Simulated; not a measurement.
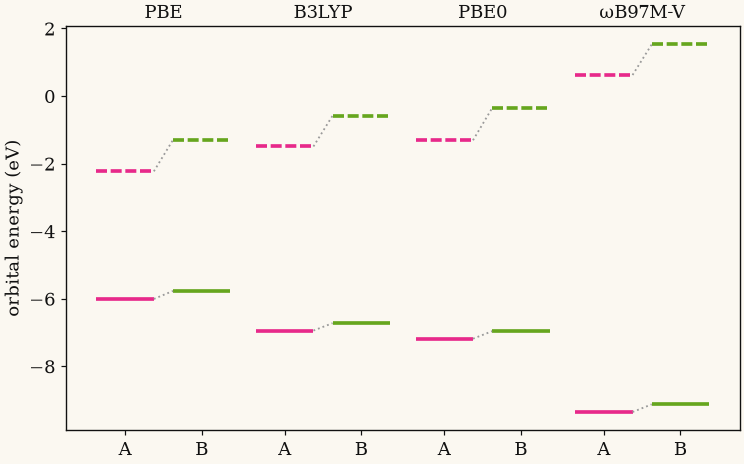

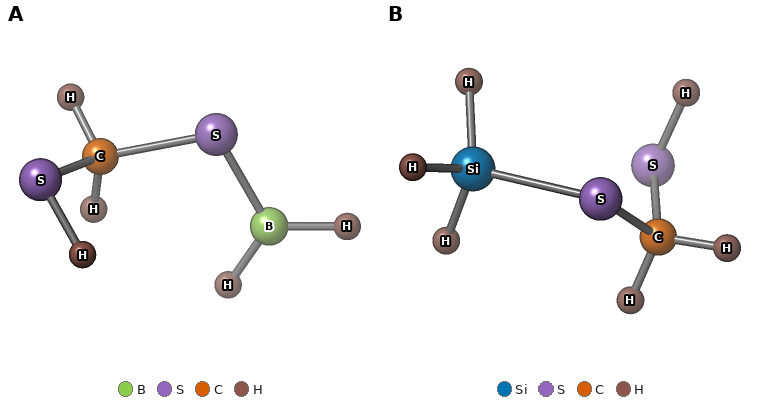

One change: A, CH₅BS₂ (SMILES BSCS), becomes B, CH₆S₂Si (SMILES [SiH3]SCS). BH₂ on S is replaced by SiH₃. HOMO (solid) and LUMO (dashed) computed in def2-TZVPP at PBE0-D4/def2-TZVP geometries, both minima by their frequencies, gas phase. Empty levels above zero depend strongly on the basis.

Q: What does the change do to HOMO and LUMO?

A: PBE: the HOMO rises by 0.24 eV, the LUMO rises by 0.93 eV, and the separation goes from 3.78 to 4.47 eV. B3LYP: the HOMO rises by 0.22 eV, the LUMO rises by 0.91 eV, and the separation goes from 5.45 to 6.14 eV. PBE0: the HOMO rises by 0.22 eV, the LUMO rises by 0.95 eV, and the separation goes from 5.88 to 6.60 eV. ωB97M-V: the HOMO rises by 0.23 eV, the LUMO rises by 0.91 eV, and the separation goes from 9.98 to 10.66 eV.

Q: Do the functionals agree on the effect?

A: They agree on the direction for both levels; the HOMO shift lies between 0.22 and 0.24 eV and the LUMO shift between 0.91 and 0.95 eV, while the separations themselves differ by up to 6.2 eV between functionals.

Caveats: one conformer of each flexible molecule.
